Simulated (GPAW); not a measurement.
# 1T-SiTe2 monolayer: work function by functional and basis, part 2 of 2

Aim: the work function of both faces of 1T-SiTe2 monolayer, and its spread over functionals and bases.

GPAW 26.7.0; GPAW, PAW setups; layer in a repeated cell with vacuum, relaxation of atoms and in-plane cell (the session's first sound run).

So far, upper work function (eV): step 3 (the slab's potential, PBE, GPAW) 4.77; step 5 (OptPBE vdW: xc = "optPBE-vdW", GPAW, PAW setups, GPAW) 4.96; step 6 (self-consistent run: xc = "LDA") 5.05; step 7 (self-consistent run: xc = "vdW-DF2", GPAW, PAW setups, GPAW) 5.09; step 8 (self-consistent run: xc = "RPBE") 4.65.

## Step 9: Real-space grid: mode = "fd"

Level of this step: GPAW, PAW setups; slab in vacuum (GPAW).

A real-space grid is a second complete basis, so it checks the plane-wave result.

Input file run.py:

```python
import json
import numpy as np
from ase import Atoms
from gpaw import GPAW

slab = Atoms(
    ['Te', 'Si', 'Te'],
    positions=[
        [1.89626, 1.09480, 9.00000],
        [0.00000, -0.00000, 10.62293],
        [0.00000, 2.18961, 12.24586]],
    cell=[[3.79251, -0.0, 0.0], [-1.89626, 3.28441, 0.0], [0.0, 0.0, 21.2459]],
    pbc=[True, True, False])

slab.calc = GPAW(mode='fd', h=0.18, xc='PBE', kpts={'size': (9, 9, 1), 'gamma': True},
                 occupations={'name': 'fermi-dirac', 'width': 0.05}, nbands='200%',
                 convergence={'density': 1e-05}, maxiter=200,
                 poissonsolver={'dipolelayer': 'xy'},
                 symmetry={'tolerance': 1e-3}, txt='slab.txt')
result = {}
energy = slab.get_potential_energy()
fermi = slab.calc.get_fermi_level()
v = slab.calc.get_electrostatic_potential().mean((0, 1)) - fermi
n = slab.calc.get_pseudo_density().mean((0, 1))
L = slab.cell[2, 2]
z = np.arange(len(v)) * L / len(v)
low, high = slab.positions[:, 2].min(), slab.positions[:, 2].max()
below, above = np.interp([low - 6.8, high + 6.8], z, v)
slopes = [np.interp(x, z, np.gradient(v, z)) for x in (low - 6.8, high + 6.8)]
eps = np.array([[slab.calc.get_eigenvalues(k, s) for k in range(len(slab.calc.get_ibz_k_points()))]
                for s in range(slab.calc.get_number_of_spins())]) - fermi
top, bottom = eps[eps < 0].max(), eps[eps > 0].min()
dipole = slab.get_dipole_moment()[2]
print(f'energy {energy:.4f} eV, Fermi level {fermi:.4f} eV, dipole {dipole:.5f} e A')
print(f'potential 6.8 A off the faces, from the Fermi level: lower {below:.4f} eV, upper {above:.4f} eV')
print(f'slope of the potential there: lower {slopes[0]:.5f}, upper {slopes[1]:.5f} eV/A')
print(f'nearest levels on the mesh: {top:.4f} and {bottom:.4f} eV')
print('magnetic moment', round(slab.get_magnetic_moment(), 3))
result.update(energy=energy, fermi=fermi, dipole=dipole, below=below, above=above, slopes=slopes, edges=[top, bottom],
              z=z.tolist(), v=v.tolist(), n=n.tolist(), positions=slab.positions.tolist(),
              forces=slab.get_forces(apply_constraint=False).tolist(), moments=slab.get_magnetic_moments().tolist())
json.dump(result, open('result.json', 'w'))
```

Command:

```bash
> OMP_NUM_THREADS=1 OPENBLAS_NUM_THREADS=1 python run.py
```

Output:

```text
energy -11.6592 eV, Fermi level -4.7673 eV, dipole -0.00043 e A
potential 6.8 A off the faces, from the Fermi level: lower 4.7642 eV, upper 4.7704 eV
slope of the potential there: lower -0.00000, upper 0.00000 eV/A
nearest levels on the mesh: -0.0219 and 0.0291 eV
magnetic moment 0.0
```

Wall time 49 s (1 thread of Arm Neoverse V2, shared host); peak memory 0.45 GiB.

This step gave:

| Property | Result |
| --- | --- |
| dipole along the normal | -4.28e-4 e·Å |
| levels nearest the Fermi level on the mesh | -0.02193, 0.02914 eV from the Fermi level |
| upper work function | 4.770 eV |
| lower work function | 4.764 eV |

Table of electrostatic potential energy of an electron (without an applied field's), less the Fermi level, planar mean by z:

```tsv
z (Å)	electrostatic potential energy of an electron (without an applied field's), less the Fermi level, planar mean (eV)
0	4.77
2	4.76
4	4.76
6	4.75
8	1.23
10	-4.19
12	-14.6
14	4.33
16	4.77
18	4.77
20	4.77
```

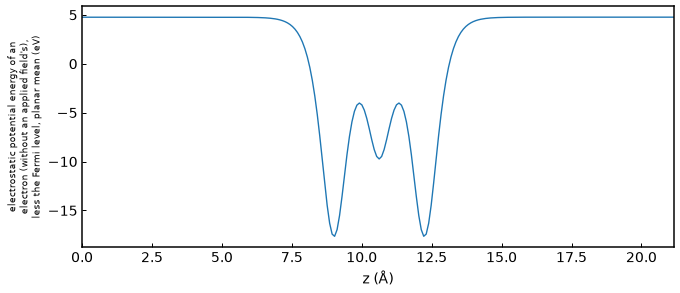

Electrostatic potential energy of an electron (without an applied field's), less the Fermi level, planar mean, plotted against z.

The upper face's work function is 4.770 eV, against 4.768 eV in the first plane-wave PBE run at this geometry.

## Step 10: Atomic orbitals: mode = "lcao"

Atom-centred orbitals end a few angstrom from the surface, which tests how much the density's tail matters.

Changes to run.py since step 9:

```diff
@@ -14,4 +14,4 @@
 
-slab.calc = GPAW(mode='fd', h=0.18, xc='PBE', kpts={'size': (9, 9, 1), 'gamma': True},
-                 occupations={'name': 'fermi-dirac', 'width': 0.05}, nbands='200%',
+slab.calc = GPAW(mode='lcao', basis='dzp', h=0.18, xc='PBE', kpts={'size': (9, 9, 1), 'gamma': True},
+                 occupations={'name': 'fermi-dirac', 'width': 0.05}, nbands='120%',
                  convergence={'density': 1e-05}, maxiter=200,
```

Output:

```text
energy -10.9370 eV, Fermi level -4.5980 eV, dipole -0.00043 e A
potential 6.8 A off the faces, from the Fermi level: lower 4.5949 eV, upper 4.6011 eV
slope of the potential there: lower 0.00000, upper 0.00000 eV/A
nearest levels on the mesh: -0.0554 and 0.0916 eV
magnetic moment 0.0
```

The job ended after 24 s (1 thread; peak memory 0.29 GiB).

This step gave:

| Item | Value |
| --- | --- |
| dipole along the normal | -4.29e-4 e·Å |
| levels nearest the Fermi level on the mesh | -0.05545, 0.09163 eV from the Fermi level |
| upper work function | 4.601 eV |
| lower work function | 4.595 eV |

Table of electrostatic potential energy of an electron (without an applied field's), less the Fermi level, planar mean by z:

```tsv
z (Å)	electrostatic potential energy of an electron (without an applied field's), less the Fermi level, planar mean (eV)
0	4.60
2	4.59
4	4.59
6	4.59
8	1.26
10	-4.39
12	-14.8
14	4.30
16	4.60
18	4.60
20	4.60
```

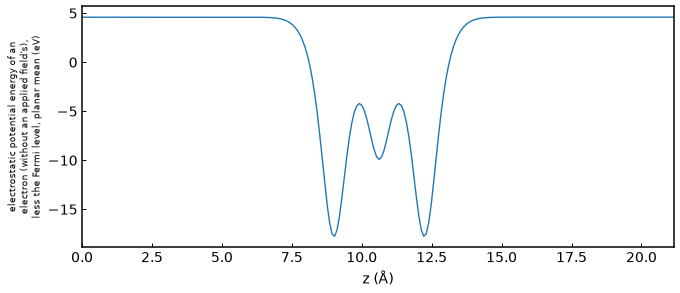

Electrostatic potential energy of an electron (without an applied field's), less the Fermi level, planar mean against z.

The upper face's work function is 4.601 eV, against 4.768 eV in the first plane-wave PBE run at this geometry.

## Step 11: The ladder

Times are for 1 thread of Arm Neoverse V2, shared host. Results by setting:

```tsv
no.	run	upper work function (eV)	lower work function (eV)	time	memory (GiB)
1	pw	4.768	4.762	14 s	0.19
2	revPBE	4.660	4.653	14 s	0.19
3	optPBE vdW	4.962	4.956	22 s	0.35
4	LDA	5.052	5.046	13 s	0.18
5	vdW DF2	5.087	5.081	22 s	0.35
6	RPBE	4.652	4.646	14 s	0.19
7	fd	4.770	4.764	49 s	0.45
8	lcao	4.601	4.595	24 s	0.29
```

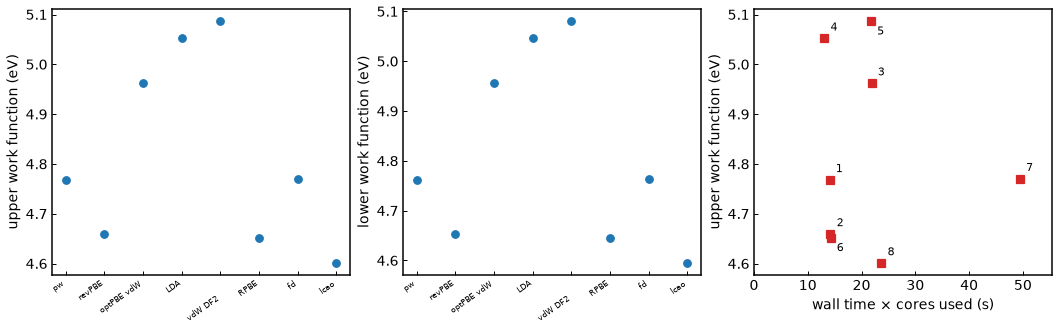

The series as plots; the last panel sets the first result against cost, with the runs numbered as in the table.

## Step 12: Side by side

Results and costs are gathered.

This step: comparison of work functions, dipole and cost (GPAW 26.7.0).

Ladder, by row:

```tsv
step	code	work function, upper (eV)	work function, lower (eV)	dipole (e Å)	wall time (s)	peak memory (GiB)	threads
pw	GPAW	4.768	4.762	-0.001045	14.06	0.19	1
revPBE	GPAW	4.66	4.653	-0.001042	14.22	0.19	1
optPBE-vdW	GPAW	4.962	4.956	-0.001042	21.86	0.35	1
LDA	GPAW	5.052	5.046	-0.001057	13.07	0.18	1
vdW-DF2	GPAW	5.087	5.081	-0.001042	21.75	0.35	1
RPBE	GPAW	4.652	4.646	-0.001041	14.23	0.19	1
fd	GPAW	4.77	4.764	-4.28e-4	49.44	0.45	1
lcao	GPAW	4.601	4.595	-4.29e-4	23.68	0.29	1
```

## Step 13: A changed run

One more run, with changed settings.

This step: GPAW, PAW setups; slab in vacuum (GPAW 26.7.0).

Changes to run.py since step 10:

```diff
@@ -3,3 +3,3 @@
 from ase import Atoms
-from gpaw import GPAW
+from gpaw import GPAW, PW
 
@@ -14,5 +14,5 @@
 
-slab.calc = GPAW(mode='lcao', basis='dzp', h=0.18, xc='PBE', kpts={'size': (9, 9, 1), 'gamma': True},
-                 occupations={'name': 'fermi-dirac', 'width': 0.05}, nbands='120%',
-                 convergence={'density': 1e-05}, maxiter=200,
+slab.calc = GPAW(mode=PW(400), xc='pbe96', kpts={'size': (9, 9, 1), 'gamma': True},
+                 occupations={'name': 'fermi-dirac', 'width': 0.05}, nbands='200%',
+                 convergence={'density': 1e-05}, maxiter=50,
                  poissonsolver={'dipolelayer': 'xy'},
```

Output:

```text
NameError: Unknown functional: pbe96.
```

Wall time 0.6 s (1 thread); peak memory 0.1 GiB.

The program refused the input before any cycle.

The program's message: “NameError: Unknown functional: pbe96.”

The change that led to it: xc = "pbe96".

## Step 14: Outcome

```yaml
work_function_upper_and_lower_face: 4.768 and 4.762 eV
dipole_along_the_normal: -0.0010 e Å, near the numerical noise
```

**Reading.** With plane waves and PBE the work function is 4.77 eV on the upper face and 4.76 eV on the lower. Over the sound runs of the table the upper face's work function spans 4.601 (lcao) to 5.087 eV (vdW-DF2). Atomic orbitals miss the plane-wave value by -0.17 eV, since they describe the tail of the density in the vacuum poorly. The starting lattice was a guess from atomic radii; the relaxation moved it by 11 %. The small printed dipole stands for a step of 15 meV from the lower to the upper face, and the probes find 6.2 meV; values this small are near the numerical noise of both. The layer's cell and atoms come from the relaxation; spin-orbit coupling and temperature are left out.

[Logs are printed without paths, hosts, clocks, repeated set-up lines and the standing remarks that a program may print on its own settings, such as how far it seeks lower states.]

[Hosts, paths, dates, database ids (printed as entryN), source tags and the programs' standing remarks are cut or masked in the printed files.]
